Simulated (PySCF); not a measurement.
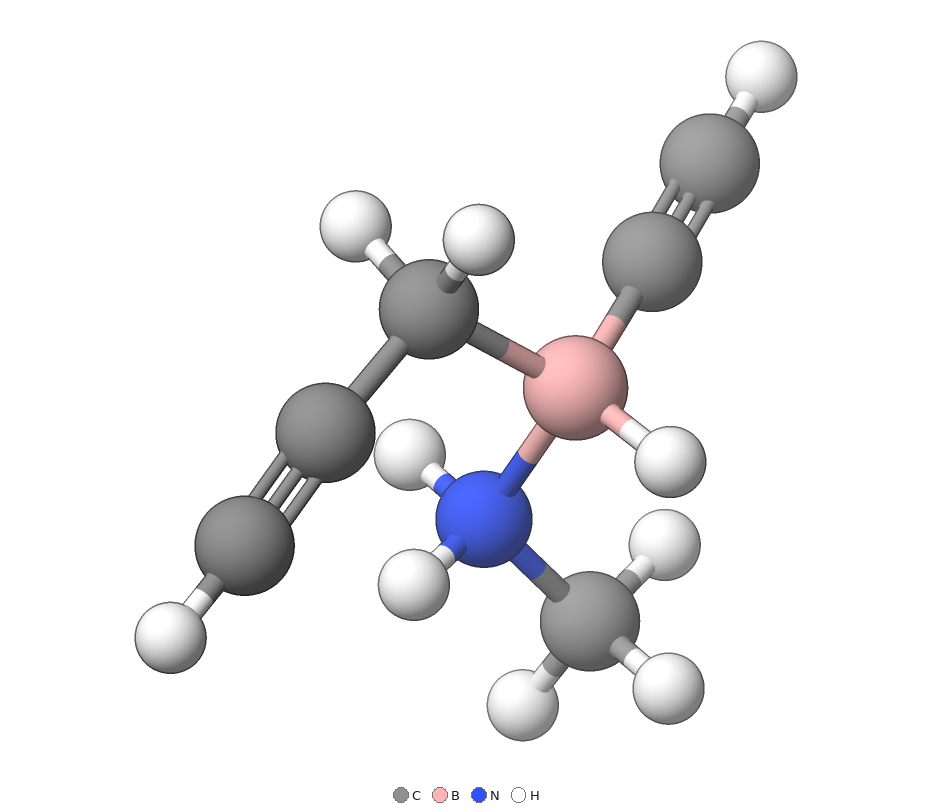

The geometry was computed by an optimisation with GFN2-xTB. No frequency run is at hand to confirm it as a minimum. Level of theory: ωB97X-D/def2-SVPD, gas phase (PySCF 2.14.0). Excitations: vertical, linear response.

**Give the lowest vertical singlet excitation at this level.**

6.24 eV.

**What is the dipole moment?**

4.25 D.

**Give the HOMO–LUMO gap at this level.**

10.49 eV.

**Estimate the mean static polarisability.**

93.3 bohr³.

The geometry is semi-empirical. Around B such bond lengths and angles can be off by a tenth of an ångström or more and by several degrees, and values that hang on the shape move with them.

Cost: the TDDFT wB97X-D/def2-SVPD run behind this (18 atoms in its input) took 1.9 min of wall time on one thread of Arm Neoverse N1, with a peak memory of 1.1 GiB. The host was shared with other jobs.
